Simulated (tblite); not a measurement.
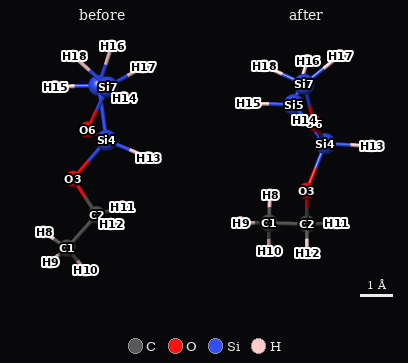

The structure of C2H11O2Si3 (multiplicity 2) before (left) and after (right) a relaxation, at one scale.

A ball-and-stick model, seen from a free direction.

Method: GFN2-xTB geometry optimisation, gas phase (tblite 0.8.0). 

### Summarise the run.

H9 moves most after the best rigid fit: 1.40 Å. By element the largest moves are H 1.40 Å, O 1.36 Å, C 0.82 Å, Si 0.69 Å. Among the contacts that change: O3–Si4 1.752 → 1.620 Å, Si4–O6 1.701 → 1.619 Å, O6–Si7 1.684 → 1.617 Å, Si4–Si5 2.254 → 2.295 Å. Bond angles that change, for instance: Si4–O6–Si7 115.6° → 152.4°, C2–O3–Si4 107.7° → 128.7°, O3–Si4–Si5 103.6° → 114.9°. Among other motions, groups turn about C2–O3 by about 95°, O3–Si4 by about 65°, O6–Si7 by about 55°. The energy falls by 113.4 kJ/mol in 223 geometry steps.

The GFN2-xTB geometry optimisation behind this (18 atoms in its input) took 1.6 s (wall time) on one thread of Arm Neoverse V2, with a peak memory of 0.18 GiB. The host was shared, so the time is rough.
